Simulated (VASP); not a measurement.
# Electron bands of 1T-BiTeI bilayer, by element

1T-BiTeI bilayer, a = 4.356 Å in the plane. An r²SCAN calculation by VASP (a plane-wave cutoff of 350 eV and 9 × 9 × 1 k-points). The size of the dots shows how much of each state lies on each element, as shares of the weight projected on atoms.

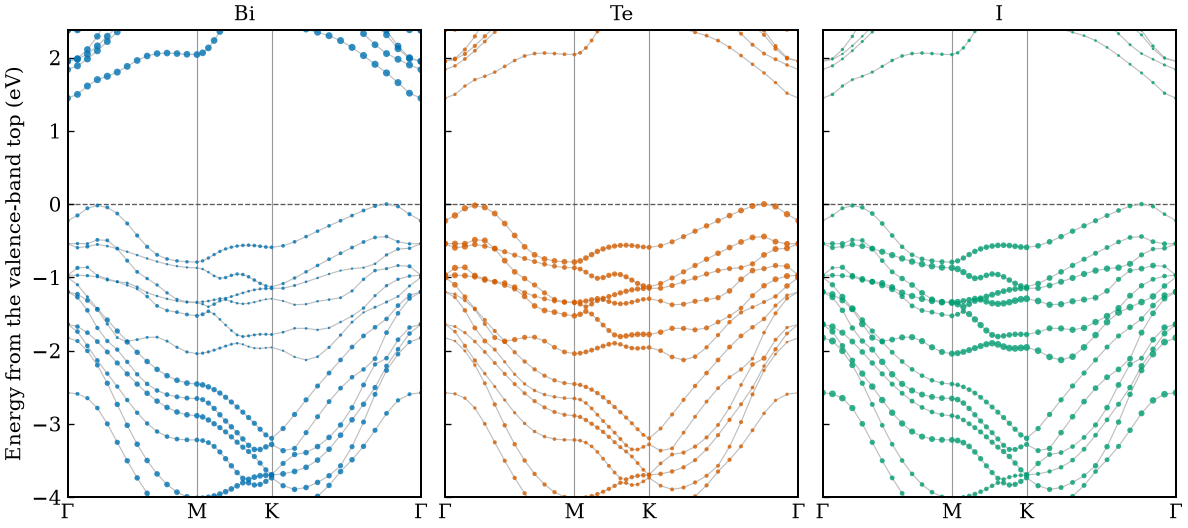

At the valence-band top, between Γ and K (about 23 % of the way from Γ), 52 % of the weight lies on Te, 27 % on I and 21 % on Bi. At the conduction-band bottom, at Γ, 66 % of the weight lies on Bi, 18 % on I and 16 % on Te. Along this path the valence-band top lies between Γ and K (about 23 % of the way from Γ) and the conduction-band bottom at Γ. That makes an indirect gap of 1.45 eV. Vertical transitions start at 1.65 eV, between Γ and K (about 8 % of the way from Γ). Spin–orbit coupling is left out.

The run (VASP, SCF and bands, r2SCAN+rVV10, BiTeI, 6 atoms, k-mesh 9×9×1, cutoff 350 eV) took 2 min on 4 MPI ranks of Intel Xeon 6975P-C (Granite Rapids), shared host.
